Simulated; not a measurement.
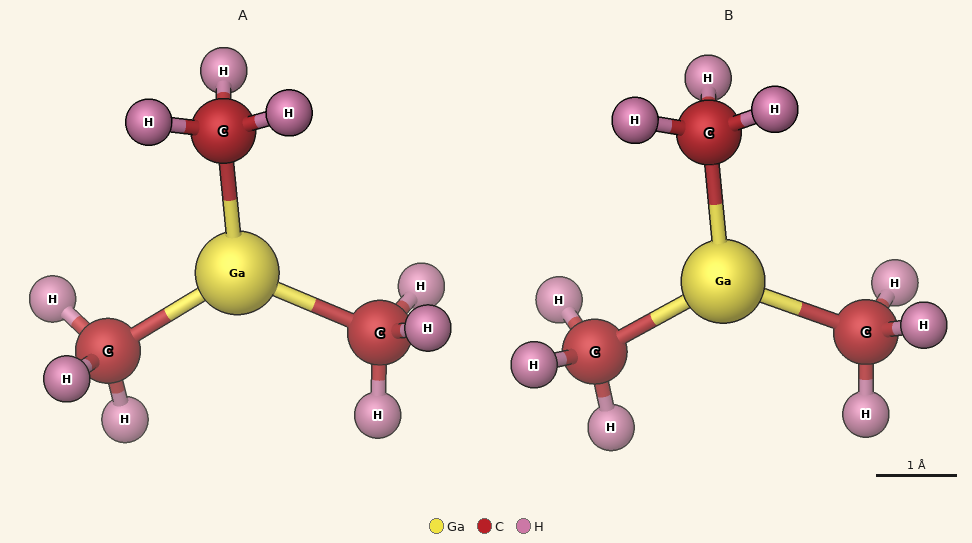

Two geometries of C₃H₉Ga, drawn at one scale. One is the start of a relaxation, the other its converged end. A ball-and-stick model, seen at a tilt.

Computed with an electronic-structure code, RKS PBE0-D4/def2-TZVP. Set-up: force threshold 0.005 eV/Å; at most 200 steps.

Which geometry has the lower energy?

Answer. Structure A is the relaxed one. The atom that moves furthest after the best rigid fit is an H atom (0.33 Å). Largest moves by element: H 0.33 Å, Ga 0.28 Å, C 0.05 Å. Among the contacts that change: C–Ga 1.997 → 1.975 Å. Bond angles that change, for instance: C–Ga–C 118.7° → 121.4°. After 18 accepted moves (24 points after the start) the energy has fallen by 12.1 kJ/mol. The largest force component goes from 1 to 0.0016 eV/Å. The line search rejected the trial steps at points 14, 15, 18, 19, 22, 23 of the run, counted from 0. The forces were under the threshold at step 5 (counted from 0), but the run went on from there.

Cost: the PBE0-D4/def2-TZVP relaxation behind this (13 atoms in its input) took 19 s (wall time) on one NVIDIA H100 GPU, with 4 threads of AMD EPYC 7R13. The host and GPU were shared, so the time is rough. The program was a development build.
